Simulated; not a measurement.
# Layer-resolved density of states of Cu(533)

The density of states of Cu(533), projected onto the atoms of each layer (PBE, 24 × 8 k-points in the plane). Symbols along the top name the layers, the dashed line is the Fermi level. The brightest or darkest 1 % of values share one colour.

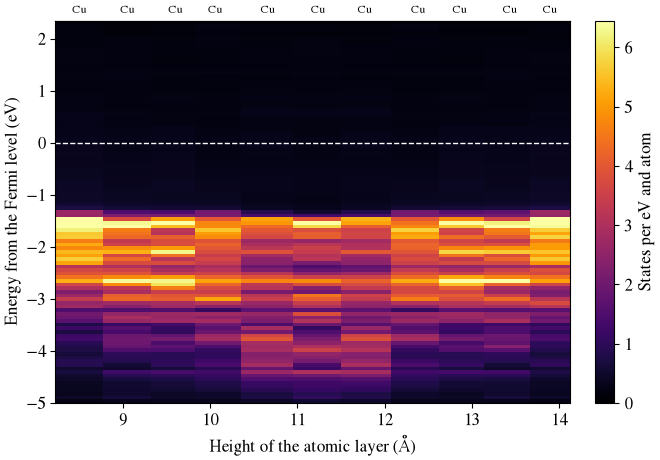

Within 1 eV of the Fermi level the lowest layer holds 0.32 states per eV and atom, the topmost 0.31 and the middle one 0.25. Near the lower face the layers keep the bulk's spacing, near the upper one they are relaxed. Only some of the empty bands were computed, so the map stops below the last of them and may lack states near its top.

Measured cost: 6.6 min on 4 threads of Arm Neoverse V1, shared host (SCF and DOS, PBE, Cu, 11 atoms, k-mesh 24×8×1, cutoff 420 eV).
